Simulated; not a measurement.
# C₂H₄ClNS: up Jacob's ladder to CCSD(T)

Aim: compute C₂H₄ClNS with functionals from several rungs and with coupled cluster, and see how far each lands from CCSD(T) at the basis-set limit for the atomisation energy.

Program: an electronic-structure code, Gaussian basis. Level of theory: functionals in def2-TZVPP, the program's frozen cores in correlated methods. These are calculated values, not measurements.

Plan: LDA (SPW92), PBE-D4, revPBE-D4, BLYP-D4, r2SCAN-D4, B97M-V, PBE0-D4, B3LYP-D4, r2SCANh-D4, r2SCAN0-D4, HSE06-D4, BHLYP-D4, CAM-B3LYP-D4, LC-ωPBE, ωB97X-V, ωB97M-V, B2PLYP, PBE-QIDH; CCSD(T)/def2-SVP; CCSD(T)/def2-TZVPP; MP2/def2-QZVPP; extrapolation to the limit; RPA on PBE.

**1. The geometry**

An earlier PBE0-D4 in a triple-zeta def2 set relaxation fixed the geometry.

9 atoms, charge 0, spin multiplicity 1.

Atoms are counted from 1 here; the program's logs count them from 0.

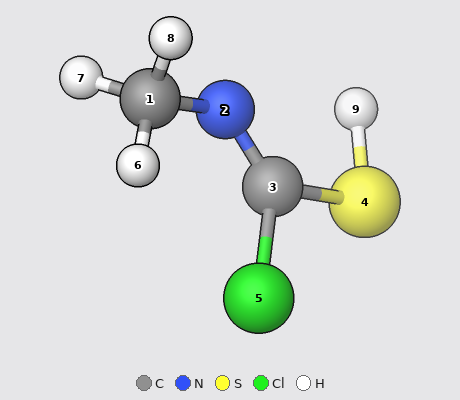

The geometry (carbon grey, nitrogen blue, sulfur yellow, chlorine green, hydrogen white); atoms are numbered from 1 in the order of the file.

As a file:

```
C     1.0526    0.6736    0.6434
N    -0.0270   -0.2480    0.4383
C    -0.6646   -0.3487   -0.6220
S    -1.9849   -1.4625   -0.9000
Cl   -0.3918    0.6032   -2.0902
H     1.2723    1.2926   -0.2313
H     1.9476    0.1106    0.9196
H     0.8066    1.3204    1.4891
H    -1.9222   -1.9877    0.3361
```

**2. LDA**

This LDA is Slater exchange with PW92 correlation.

Input file in.yaml:

```yaml
crystal:
  periodic: [false, false, false]
  atoms:
    - {symbol: C, position_ang: [1.052622, 0.673648, 0.643375]}
    - {symbol: N, position_ang: [-0.026979, -0.248018, 0.438258]}
    - {symbol: C, position_ang: [-0.664631, -0.348682, -0.621968]}
    - {symbol: S, position_ang: [-1.984914, -1.462543, -0.900045]}
    - {symbol: Cl, position_ang: [-0.391829, 0.603242, -2.090177]}
    - {symbol: H, position_ang: [1.272253, 1.292635, -0.231338]}
    - {symbol: H, position_ang: [1.947567, 0.110649, 0.919553]}
    - {symbol: H, position_ang: [0.806582, 1.320431, 1.489150]}
    - {symbol: H, position_ang: [-1.922171, -1.987664, 0.336091]}
basis:
  gaussian: {orbitals: def2-TZVPP}
hamiltonian: {xc: lda}
output: {orbitals: {seedname: orbitals}}
```

On the command line:

```console
dft run in.yaml --threads 4 --pin off --events-out ev --progress --plain --max-ram 10444MiB
```

After this run come: PBE-D4 (GGA); revPBE-D4 (GGA); BLYP-D4 (GGA); r2SCAN-D4 (meta-GGA); B97M-V (meta-GGA); PBE0-D4 (hybrid); B3LYP-D4 (hybrid); r2SCANh-D4 (hybrid); r2SCAN0-D4 (hybrid); HSE06-D4 (hybrid); BHLYP-D4 (hybrid); CAM-B3LYP-D4 (range-separated); LC-ωPBE (range-separated); ωB97X-V (range-separated); ωB97M-V (range-separated); B2PLYP (double hybrid); PBE-QIDH (double hybrid); CCSD(T) in def2-SVP; CCSD(T) in def2-TZVPP; MP2 in def2-QZVPP; RPA on PBE orbitals.

Q: Predict the results of all the runs planned. Wanted: atomisation energy, CCSD(T)/CBS; farthest beyond LDA; mean size of error, GGA; mean size of error, meta-GGA; mean size of error, hybrid; mean size of error, range-separated; mean size of error, double hybrid; gap, smallest and largest; T1 diagnostic.

As calculated:

| quantity | value |
| --- | --- |
| atomisation energy, CCSD(T)/CBS | 775.2 kcal/mol |
| functionals within 3.9 kcal/mol (0.5 %) | r2SCANh-D4, CAM-B3LYP-D4, LC-ωPBE, PBE-QIDH |
| farthest beyond LDA | PBE-D4 (+37.1 kcal/mol) |
| mean size of error, GGA | 20.7 kcal/mol |
| mean size of error, meta-GGA | 8.0 kcal/mol |
| mean size of error, hybrid | 12.0 kcal/mol |
| mean size of error, range-separated | 4.8 kcal/mol |
| mean size of error, double hybrid | 4.4 kcal/mol |
| gap, smallest and largest | 4.77 eV (LDA (SPW92)), 11.98 eV (LC-ωPBE) |
| T1 diagnostic | 0.0130 |
| triples share of the correlation energy | 4.7 % |

LDA overbinds by 145.3 kcal/mol (19 %). PBE-D4 misses by +37.1 kcal/mol. Double hybrids carry the basis error of their MP2 part in triple zeta, and no dispersion term here, so their miss is partly the set-up's. Taken by rung, double hybrid functionals do best (4.4 kcal/mol on average) and GGA ones worst beyond LDA (20.7 kcal/mol). The gap between the best rungs is small, so their order is not settled. Misses under about 3.9 kcal/mol are within the doubt on the reference itself, which lacks core-valence correlation, relativity and higher excitations. Hartree-Fock recovers 67 % of the binding; the rest is correlation. CCSD(T) in def2-SVP is off by -48.6 kcal/mol, which most functionals beat. Orbital gaps span 4.8 to 12.0 eV; exact exchange widens them.

Cost: 22 of the runs behind this (inputs of 9 atoms) took 0.95 to 89 s of wall time each (median 3.5 s), on 4 threads of Arm Neoverse V2. Of these: BLYP-D4/def2-TZVPP single point, 1.4 s; LC-wPBE/def2-TZVPP single point, 1.9 s; CAM-B3LYP-D4/def2-TZVPP single point, 2.8 s; r2SCANh-D4/def2-TZVPP single point, 4 s; B97M-V/def2-TZVPP single point, 6.5 s; CCSD(T)/def2-TZVPP single point, 89 s. The times give a sense of scale, and aren't a controlled comparison. The hosts were shared, and the program was a development build.
